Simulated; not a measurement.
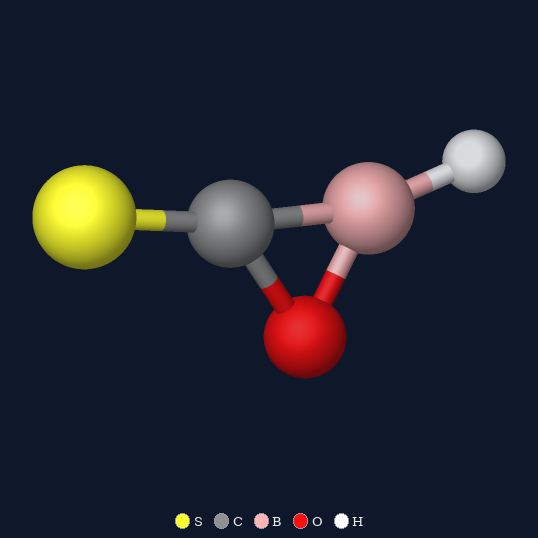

(Drawn from a calculation with the program.)

A ball-and-stick model of a molecule. Every bond is drawn as one stick, whatever its order.

Give the formula.

CHBOS, 5 atoms: 1 carbon, 1 hydrogen, 1 boron, 1 oxygen and 1 sulfur.

How many bonds of each kind are drawn?

1 C–S, 1 B–H, 1 C–B, 1 B–O, 1 C–O. Sticks follow a distance rule.

How many sets of symmetry-equivalent atoms are there?

5: 1 S, 1 C, 1 B, 1 O, 1 H.

The PBE0-D4/def2-TZVP run behind this (5 atoms in its input) needed 20 s on 2 threads of Arm Neoverse V1. The host was shared, and the program was a development build.
